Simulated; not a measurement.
# Lattice dynamics of AlN (model cell, started as CsCl type), part 2 of 2

Wanted: phonon frequencies of AlN (model cell, started as CsCl type) and what follows from them.

DFT LDA, scalar-relativistic, plane waves, PAW; PAW set soft_1.

So far. Step 4 (Tight relaxation): The forces vanish by symmetry and the pressure is -0.005 GPa, within the tolerances set. The cell now holds 8.49 Å³/atom. Step 5 (Linear response at the zone centre): Before it was imposed, the acoustic sum rule was missed by 1.5e-4 eV/Å². Small misses are needed for a sound result but don't prove that mesh and cutoff are converged. The lowest optical mode is imaginary, 269.8i cm⁻¹, so the energy falls along it. The relaxed cell has a = 2.570 Å (conventional setting).

The structure was built from a prototype and need not be the compound's stable phase.

### 6. Response at finite wavevector

Stability and thermal properties need the whole zone. Linear response on a 4×4×4 q mesh gives force constants as far as a supercell of that size would.

Input file input.yaml:

```yaml
crystal:
  lattice:
    - [2.569778269, 0.0, 0.0]
    - [0.0, 2.569778269, 0.0]
    - [0.0, 0.0, 2.569778269]
  atoms:
    - { symbol: Al, position: [0.0, 0.0, 0.0] }
    - { symbol: "N", position: [0.5, 0.5, 0.5] }
kpoints:
  mp_grid: { grid: [16, 16, 16] }
hamiltonian:
  xc: lda
  pseudopotentials: { kind: paw, paw: { folder: soft_1 }, xc_functional: pbe }
scf:
  occupations: { method: methfessel_paxton, width: 0.2 }
output:
  eigenvalues: true
phonons:
  method: dfpt
  qmesh: [4, 4, 4]
  temperatures: { t_max: 1000, t_step: 50 }
  qpath:
    path:
      - [[0.0, 0.0, 0.0], [0.0, 0.5, 0.0], [0.5, 0.5, 0.0], [0.0, 0.0, 0.0], [0.5, 0.5, 0.5], [0.0, 0.5, 0.0]]
      - [[0.5, 0.5, 0.5], [0.5, 0.5, 0.0]]
    npoints: 10
```

Run with:

```
$ dft run input.yaml --threads 4 --pin off --max-ram 10240MiB --backend cpu --events-out ev --progress --plain --runs-dir out
```

Numbers of over 12 decimals in the logs are rounded to 6 here.

The log of the run:

```text
[...]
Crystal: 2 atoms, lattice volume = 16.970 Å³
Basis set: ecut = 420 eV, 341 PW (Γ), exchange–correlation on 36×36×36 points (8 copies of the dense FFT grid, shifted against one another)
Bands: 8, of which v1, the nominal top of the filled ones, is band 4 counted from 1 (3 counted from 0)
Symmetry: 48 space group operations
k-points: 165 of 4096
[...]
SCF iter   1: F=—  HF=-887.349383 eV  |F-HF|=—  |Δ(HF+E_count)|=         —  Δρ=1.17e-1  dr2=3.03e0  ethr=3.10e-3  ⟨swp⟩=4.9  Hψ=8860  notcnv=0
[...]
SCF iter   8: F=-886.443960 eV  HF=-886.443960 eV  |F-HF|=3.52e-12  |Δ(HF+E_count)|=  8.56e-11  S|Δr|=    0.00e0  Δρ=1.79e-7  dr2=4.21e-12  ethr=1.00e-12  ⟨swp⟩=3.8  Hψ=5191  notcnv=0
[...]
SCF 1 converged in 8 iterations: F = -886.443960 eV  dr2 = 4.21e-12
[...]
SCF iter   3: F=-886.443960 eV  HF=-886.443960 eV  |F-HF|=4.55e-13  |Δ(HF+E_count)|=  2.27e-13  S|Δr|=    0.00e0  Δρ=7.03e-8  dr2=3.63e-13  ethr=1.00e-12  ⟨swp⟩=1.0  Hψ=3307  notcnv=0
SCF 2 converged in 3 iterations: F = -886.443960 eV  dr2 = 3.63e-13
phonons: the bands overlap, so this run is a metal and interpolates without the dipole-dipole term. If the crystal is really an insulator or semiconductor, its LO-TO splitting is missing
NSCF: frozen V_eff on 165 k-points
[...]
DFPT response loops at q = (0, 0, 0) (fractional): preconditioner auto → Kerker (q_TF=auto, 2.407 Å⁻¹) (partly filled bands, converged f_vac=0.000); β = 1.00, the filter's whole step (`scf.mixing.beta` (0.50) is not read by the response loops under this deck's `scf.mixing.preconditioner`; to damp them name `kerker` or `kerker_dos`, under which they read `scf.mixing.beta`, and type it under 1.00, their step now; both keys bind the ground state too); Broyden in place of MSR1
[...]
SCF converged after 8 iterations
[...]
Free energy (F): -886.443960 eV
[...]
Internal energy: -886.443838 eV  (E = F + TS)
E sigma→0 (E₀):  -886.443930 eV
Entropy (-TS):   -0.000122 eV (-0.061 meV/atom)
Fermi energy:    12.290005 eV
[...]
--- Band table (eV; the first three rows and the last of 165) ---
[...]
--- Phonons (Γ-DFPT): 2 representative perturbations + reference (Σ response iterations 6) ---
  ASR residual: 1.478e-4 → 0.000e0 eV/Å²; symmetrization residual: 1.097e-6 eV/Å²
  ASR residual per site (eV/Å²): 1.01e-5 1.48e-4
  Γ frequencies (cm⁻¹): -269.76 -269.76 -269.76 0.00 0.00 0.00
--- Phonons (arbitrary-q DFPT): 10 irreducible q on the 4×4×4 mesh ---
  q = [0.0000, 0.0000, 0.0000] (star 1, of the zone-centre solve; hermiticity 8.89e-7, symmetrization 1.14e-13): -269.76 -269.76 -269.76 -0.00 -0.00 0.00
  q = [0.0000, 0.0000, 0.2500] (star 6, 4 solved perturbations in 4032 linear systems a pass and spin channel, the states on 1296 of 4096 k-point pairs; hermiticity 2.26e-7, symmetrization 1.44e-14): -387.43 -387.43 -164.70 -164.70 327.20 431.51
[...]
q = [0.0000, 0.2500, -0.5000] (star 12, 6 solved perturbations on 1296 of 4096 k-point pairs; hermiticity 8.57e-8, symmetrization 1.18e-15): -706.87 -224.79 -151.99 207.11 507.49 559.21
[...]
sum rule: each row above includes the acoustic sum rule's correction from the zone centre's row sums; it moved no ω² by more than (1.69 cm⁻¹)²
  mesh force constants: q→R imaginary residual 2.93e-18; ASR residual 1.478e-4 → 0.000e0 eV/Å²; symmetrization residual 6.217e-15 eV/Å²
  interpolated dispersion: 62 rows × 6 modes
  density of states and harmonic sums: on the 24×24×24 q-mesh, interpolated from the force constants of a 4×4×4 supercell (no non-analytic term)
  largest difference from the sums on the solved wave vectors: F 3.41e-2 eV, S 4.40e-5 and C_V 1.33e-5 eV/K
  zero-point energy: 0.078294 eV/cell   skipped modes (ω ≤ 0): 1107, of them read as no rigid motion or as one in doubt: 1104 (2.416e0 modes/cell left out, lowest -1119.95 cm⁻¹)   left out of the sums: 4.03e-1 of the cell's modes: C_V's classical limit lies that fraction below 3 k_B per atom; for a crystal, a wire or a layer, F and S can be off by more, and a phonons.interpolated_qmesh denser along its periods is the remedy for the sampling
```

It took 97 s on 4 threads of Arm Neoverse V1, shared host; peak memory 0.99 GiB; 6.2 min of CPU time.

This step gave:

```yaml
sum_rule_residual_before_enforcement: 1.48e-4 eV/Å²
lowest_frequency_on_the_path: -1120 cm⁻¹
highest_frequency_on_the_path_or_at_a_solved_wavevector: 593.4 cm⁻¹
lowest_mode_on_the_q_mesh_acoustic_modes_at_gamma_apart: -1120 cm⁻¹
```

Frequencies (cm⁻¹) solved at each irreducible wavevector; negative means imaginary. Frequencies by wavevector, by row:

```
q in reciprocal lattice units  star  mode 1  mode 2  mode 3  mode 4  mode 5  mode 6
                        0 0 0     1  -269.8  -269.8  -269.8       0       0       0
                     0 0 0.25     6  -387.4  -387.4  -164.7  -164.7   327.2   431.5
                     0 0 -0.5     3  -561.6  -561.6  -221.8  -221.8   479.3   593.4
                  0 0.25 0.25    12  -496.9    -196   167.2   252.8   412.9   435.2
                  0 0.25 -0.5    12  -706.9  -224.8    -152   207.1   507.5   559.2
                  0 -0.5 -0.5     3   -1120  -233.9   316.8   316.8   519.8   519.8
               0.25 0.25 0.25     8    -140   -62.5   -62.5   341.8   341.8   478.7
               0.25 0.25 -0.5    12  -366.8  -319.5   181.5   194.8   480.6   518.1
               0.25 -0.5 -0.5     6  -522.5   198.9   276.4   276.4   470.3   470.3
               -0.5 -0.5 -0.5     1   246.1   246.1   246.1   368.9   368.9   368.9
```

Interpolated from a 4×4×4 q mesh. The phonon branches at the labelled points (cm⁻¹):

```
    point  branch 1  branch 2  branch 3  branch 4  branch 5  branch 6
        Γ      -270      -270      -270         0         0         0
        X      -562      -562      -222      -222       479       593
        M     -1120      -234       317       317       520       520
        Γ      -270      -270      -270         0         0         0
        R       246       246       246       369       369       369
        X      -562      -562      -222      -222       479       593
jump to R       246       246       246       369       369       369
        M     -1120      -234       317       317       520       520
```

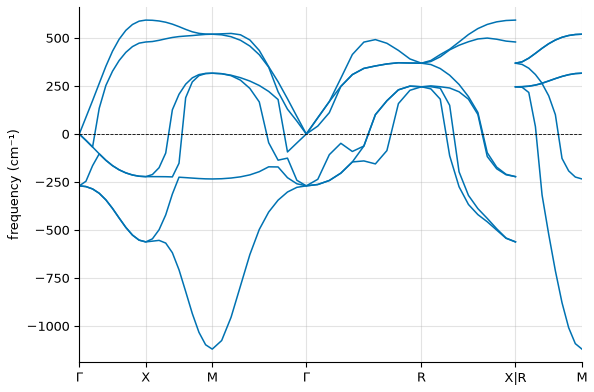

Phonon branches along the path.

The phonon density of states has structure finer than the step of the table below, so its rows give means over 100 cm⁻¹, whole bins alone (the curve runs from -1130 to 590 cm⁻¹). Peaks (cm⁻¹: height): -210.0: 0.0107, 290.0: 0.0106, 490.0: 0.0175.

Tetrahedra on a 24×24×24 mesh, mean over bins of 20 cm-1. Interpolated from a 4×4×4 q mesh. The phonon density of states by wavenumber; means over each step:

```
wavenumber (cm⁻¹)  phonon density of states (1/cm⁻¹/cell)
            -1000                                  2.4e-4
             -900                                  3.9e-4
             -800                                  5.6e-4
             -700                                  8.1e-4
             -600                                 0.00137
             -500                                 0.00283
             -400                                 0.00291
             -300                                 0.00305
             -200                                 0.00726
             -100                                 0.00375
                0                                 0.00189
              100                                 0.00291
              200                                 0.00674
              300                                 0.00687
              400                                 0.00464
              500                                  0.0122
```

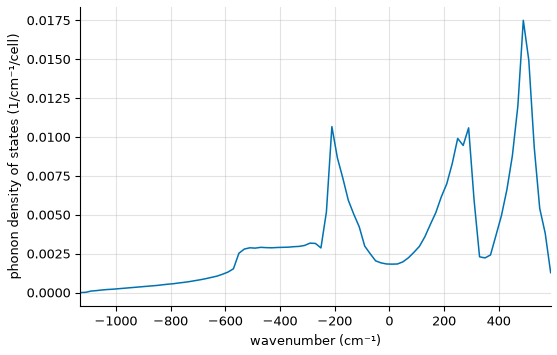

Phonon density of states, plotted against wavenumber.

The partial phonon density of states has structure finer than the step of the table below, so its rows give means over 100 cm⁻¹, whole bins alone (the curve runs from -1120 to 620 cm⁻¹). Peaks (cm⁻¹: height): Al -200.7: 0.00808, 280.7: 0.00705, 488.6: 0.00877; N -507.0: 0.00305, 247.9: 0.00408, 510.5: 0.00901.

Phonopy on the run's constants, 21x21x21 mesh, Gaussian sigma 12.4 cm-1. Interpolated from a 4×4×4 q mesh. Table of partial phonon density of states by wavenumber; means over each step; values in 1/cm⁻¹/cell:

```
wavenumber (cm⁻¹)       Al        N
            -1000        0   2.6e-4
             -900        0   4.0e-4
             -800        0   5.1e-4
             -700   1.6e-6   8.3e-4
             -600   1.5e-5  0.00136
             -500   6.6e-5  0.00278
             -400   1.9e-4  0.00267
             -300   5.5e-4  0.00247
             -200  0.00582  0.00164
             -100  0.00317   9.1e-4
                0   6.4e-4   1.8e-4
              100  0.00235   9.1e-4
              200  0.00446  0.00240
              300  0.00472  0.00233
              400  0.00268  0.00191
              500  0.00528  0.00675
```

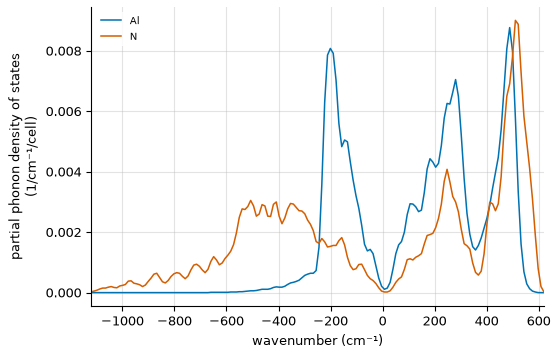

Partial phonon density of states against wavenumber.

Second derivatives of the energy by pair, one row for each kind of neighbour of each atom listed. Each entry sums the pair over the periodic images of the supercell that the q mesh stands for, and in a polar crystal it holds the long-range dipole part too. Force constants by pair, by row:

```
atom  neighbour  distance (Å)  third of the trace (eV/Å²)  along the pair's line (eV/Å²)
 Al1     itself             0                       6.562                              –
 Al1          N         2.225                      0.2232                          2.389
 Al1         Al          2.57                      -1.189                         -5.441
 Al1         Al         3.634                     -0.1013                         -0.687
 Al1          N         4.261                      0.0593                         0.2753
 Al1         Al         4.451                     -0.0627                        -0.2709
 Al1         Al          5.14                     -0.0818                        -0.0195
 Al1          N         5.601                     -0.0288                        -0.0763
 Al1         Al         5.746                     -0.0415                        -0.0149
  N2     itself             0                     -0.7263                              –
  N2         Al         2.225                      0.2232                          2.389
  N2          N          2.57                     -0.1198                         -7.348
  N2          N         3.634                      0.4626                         0.9278
  N2         Al         4.261                      0.0593                         0.2753
  N2          N         4.451                     -0.5227                        -0.4668
  N2          N          5.14                        -1.7                         -2.161
  N2         Al         5.601                     -0.0288                        -0.0763
  N2          N         5.746                      0.0969                         0.3132
```

Symmetry leaves 10 wavevectors to solve. The lowest mode among them, the acoustic zeros apart, lies at q = (0, -0.5, -0.5) and is imaginary, 1120.0i cm⁻¹, so the energy falls along it.

### 7. Isotope substitution

An isotope changes the mass and not the force constants, so no new electronic calculation is needed; the shifts show which modes move this element.

The same force constants with the mass of N changed from 14.007 to 15.000 u (phonopy, no LO-TO term). Both lists are sorted by frequency; levels can cross, so a row need not hold one and the same mode. Modes under 3 cm⁻¹ are left out. Isotope shifts, by row:

```
          q  rank  natural mass (cm⁻¹)  changed mass (cm⁻¹)
      0 0 0     1               -269.8               -263.8
      0 0 0     2               -269.8               -263.8
      0 0 0     3               -269.8               -263.8
   0 0 0.25     1               -387.4               -375.5
   0 0 0.25     2               -387.4               -375.5
   0 0 0.25     3               -164.7               -164.2
   0 0 0.25     4               -164.7               -164.2
   0 0 0.25     5                327.2                327.1
   0 0 0.25     6                431.5                417.2
   0 0 -0.5     1               -561.6               -542.7
   0 0 -0.5     2               -561.6               -542.7
   0 0 -0.5     3               -221.8               -221.8
   0 0 -0.5     4               -221.8               -221.8
   0 0 -0.5     5                479.3                479.3
   0 0 -0.5     6                593.4                573.4
0 0.25 0.25     1               -496.9               -480.5
0 0.25 0.25     2                 -196               -195.9
0 0.25 0.25     3                167.2                165.7
0 0.25 0.25     4                252.8                249.3
0 0.25 0.25     5                412.9                402.7
0 0.25 0.25     6                435.2                426.5
```

A mode of this element alone would shift by -3.37 %.

### 8. What came out

```json
{"space group after relaxation (within 0.01 Å)": "Pm-3m", "volume per atom": "8.49 Å³", "electronic character": "no gap on this mesh", "highest optical mode at the zone centre (no LO-TO term)": "-270 cm⁻¹", "lowest optical zone-centre mode": "-270 cm⁻¹", "lowest mode on the q mesh (acoustic modes at Γ apart)": "-1120 cm⁻¹", "highest frequency on the path or at a solved wavevector": "593 cm⁻¹", "imaginary modes on the 4×4×4 q mesh": "yes"}
```

**Reading.** Modes are clearly imaginary (beyond 10i cm⁻¹) at 9 of the 10 irreducible wavevectors, most at q = (0, -0.5, -0.5) (1120.0i cm⁻¹), so this structure is not a minimum of the energy. The optical modes at Γ form one degenerate level at -270 cm⁻¹ (negative means imaginary). With no gap, or one that is small against the smearing, the frequencies hang on the k mesh and the smearing, most of all near Kohn anomalies. The PAW files were made for PBE and serve the other functionals too. The starting cell was built on a prototype and not taken from a measurement, so the phase need not exist. These are harmonic frequencies at zero temperature: anharmonic shifts, linewidths and thermal expansion are left out.

[Logs are printed without paths, hosts, clocks, repeated set-up lines and the standing remarks that a program may print on its own settings, such as how far it seeks lower states.]

[Hosts, paths, dates, database ids (printed as entryN), source tags and the programs' standing remarks are cut or masked in the printed files.]
